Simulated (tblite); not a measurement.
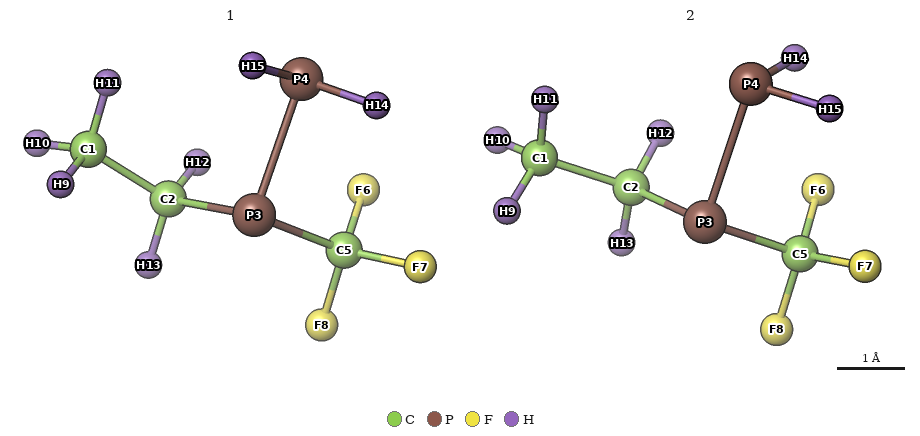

Two geometries of C3H7F3P2, drawn at one scale. One is the start of a relaxation, the other its converged end. A ball-and-stick model, seen at a tilt.

These are results of GFN2-xTB geometry optimisation, gas phase (tblite 0.8.0), not measurements. 

> Which one is relaxed?

Structure 1 is the relaxed one. The energy falls by 18.8 kcal/mol in 105 geometry steps. H15 moves most after the best rigid fit: 1.87 Å. By element the largest moves are H 1.87 Å, F 0.56 Å, P 0.53 Å, C 0.28 Å. Among the contacts that change: P3–P4 2.289 → 2.171 Å, P3–C5 1.772 → 1.882 Å, C2–P3 1.822 → 1.862 Å, P4–H14 1.423 → 1.397 Å. Bond angles that change, for instance: P3–P4–H15 99.0° → 91.8°, F6–C5–F7 113.0° → 106.4°, P3–C5–F8 104.7° → 111.2°. Among other motions, groups turn about P3–P4 by about 105°. The run took 0.75 s on 1 thread of Arm Neoverse V1, on a shared host.
